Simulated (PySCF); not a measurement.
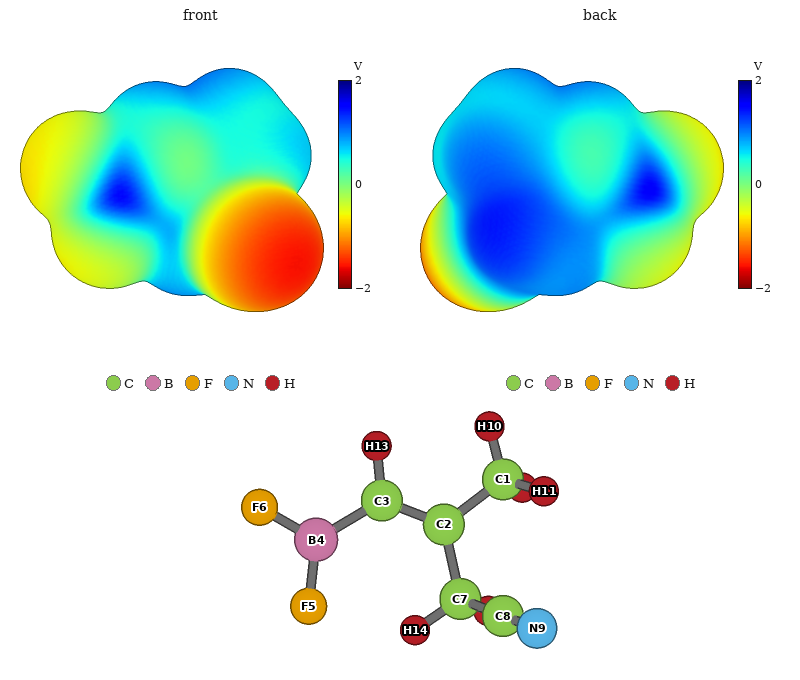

The picture shows: C₅H₆BF₂N (SMILES C/C(=C/B(F)F)CC#N). The electrostatic potential painted on the density surface at 0.001 e/bohr³, seen from the front and from behind; red is negative and blue positive. The bare structure is drawn below in the same view.

Geometry: GFN2-xTB.

The calculation used PySCF 2.14.0, CAM-B3LYP/def2-SVPD, SCF density, gas phase.

```yaml
atoms:
  - { symbol: C, position_ang: [-1.5486, -0.5853, 0.7919] }
  - { symbol: C, position_ang: [-0.2574, -0.2833, 0.1056] }
  - { symbol: C, position_ang: [0.9001, -0.8649, 0.4528] }
  - { symbol: B, position_ang: [2.3073, -0.6673, -0.1443] }
  - { symbol: F, position_ang: [2.6111, 0.0944, -1.1856] }
  - { symbol: F, position_ang: [3.3526, -1.2990, 0.3597] }
  - { symbol: C, position_ang: [-0.3688, 0.7485, -0.9887] }
  - { symbol: C, position_ang: [-0.6608, 2.0356, -0.4037] }
  - { symbol: N, position_ang: [-0.9011, 3.0432, 0.0781] }
  - { symbol: H, position_ang: [-1.4083, -1.2815, 1.6136] }
  - { symbol: H, position_ang: [-1.9884, 0.3354, 1.1757] }
  - { symbol: H, position_ang: [-2.2584, -1.0150, 0.0845] }
  - { symbol: H, position_ang: [0.8540, -1.5786, 1.2673] }
  - { symbol: H, position_ang: [0.5529, 0.8330, -1.5637] }
  - { symbol: H, position_ang: [-1.1907, 0.4927, -1.6652] }
```

**Where is the surface potential most negative and most positive?**

The most negative region (about −1.6 V) lies over N9, the most positive (about +1.4 V) over B4 and H15. N9 is a likely acceptor of a hydrogen bond.

Cost: the TDDFT CAM-B3LYP/def2-SVPD run behind this (15 atoms in its input) took 44 s on one thread of Intel Xeon 6975P-C, with a peak memory of 0.99 GiB. The host was shared with other jobs.
